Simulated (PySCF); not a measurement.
```xyz
15
charge 0, multiplicity 1
C    -1.7112   -0.7084    0.7854
B    -1.4657    0.4152   -0.2846
C    -0.0402    0.9471   -0.5841
C     0.9964    1.0728    0.5481
C     1.1311    0.0457   -0.4654
C     1.7662   -0.9769   -0.9694
Cl    3.2247   -1.5994   -0.2548
H    -2.3899   -1.4727    0.4098
H    -0.8102   -1.2057    1.1362
H    -2.2108   -0.2811    1.6563
H    -2.3789    0.8801   -0.8556
H     0.0664    1.6998   -1.3602
H     0.6927    0.7838    1.5440
H     1.6666    1.9207    0.5248
H     1.4586   -1.5129   -1.8524
```

Describe the molecule in this file.

Formula C5H8BCl. SMILES: `CB[C@H]1C/C1=C\Cl`. Independent rings (smallest set): 1 of 3 members. Among its groups: alkene, C–Cl bond, B–H bond. The point group is C1. Coordination, clear cases only: 1 C tetrahedral; 1 B trigonal planar; 1 C trigonal planar.

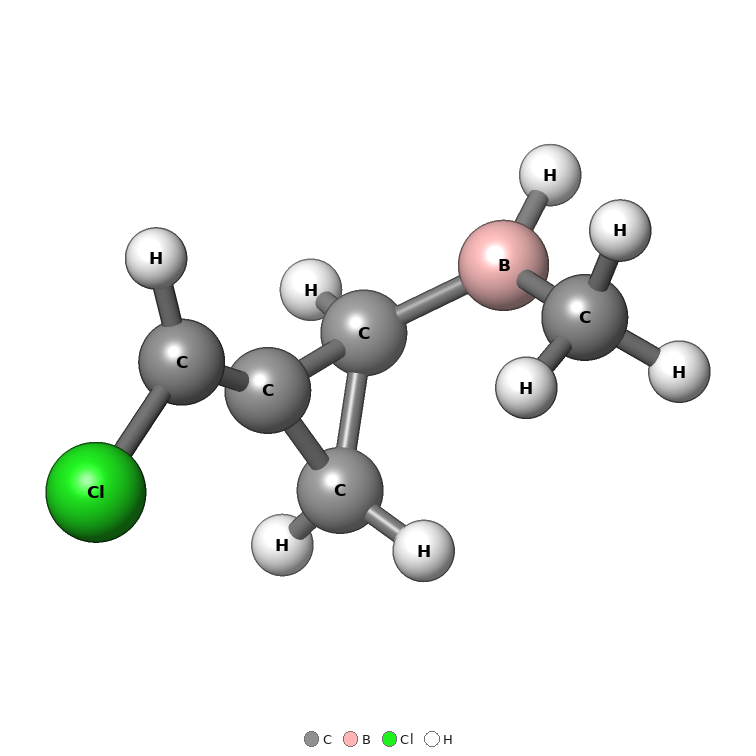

Source: calculation with PySCF.

Time and hardware: the B3LYP/pcJ-1 indirect spin-spin coupling run behind this (15 atoms in its input) took 2.7 min of wall time on one thread of Intel Xeon at 2.5 GHz, with a peak memory of 1.1 GiB. The host was shared, so the time is rough.
